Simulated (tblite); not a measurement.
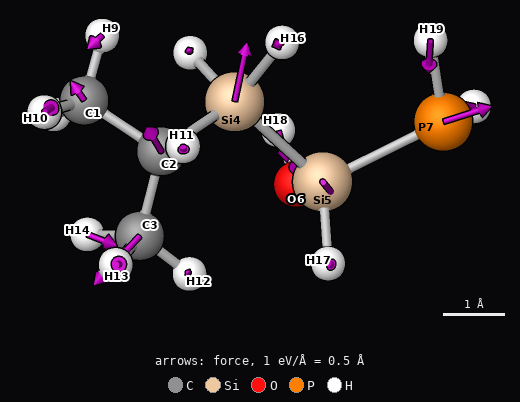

Starting geometry of C3H13OPSi2 with the computed forces as purple arrows. A ball-and-stick model, seen at a tilt.

Computed with tblite 0.8.0, GFN2-xTB geometry optimisation, gas phase. 

What follows when this structure is relaxed?

It isn't relaxed: the largest force vector, on a Si atom, is 2.93 eV/Å. The final displacements have little in common with the starting forces (cosine between the two patterns 0.26). An H atom moves most after the best rigid fit: 1.96 Å. By element the largest moves are H 1.96 Å, P 0.52 Å, O 0.51 Å, C 0.50 Å, Si 0.37 Å. Among the contacts that change: Si–Si 2.193 → 2.320 Å, O–Si 1.733 → 1.631 Å, H–P 1.472 → 1.379 Å, C–Si 1.833 → 1.914 Å. Bond angles that change, for instance: Si–P–H 111.5° → 95.6°, Si–O–H 109.8° → 122.6°, H–P–H 104.7° → 92.5°. Among other motions, groups turn about O–Si by about 125°, P–Si by about 80°, C–Si by about 35°. Over 176 geometry steps the energy falls by 1.489 eV. The run took 5.8 s on 1 thread of Intel(R) Xeon(R) Processor @ 2.50GHz, on a shared host.
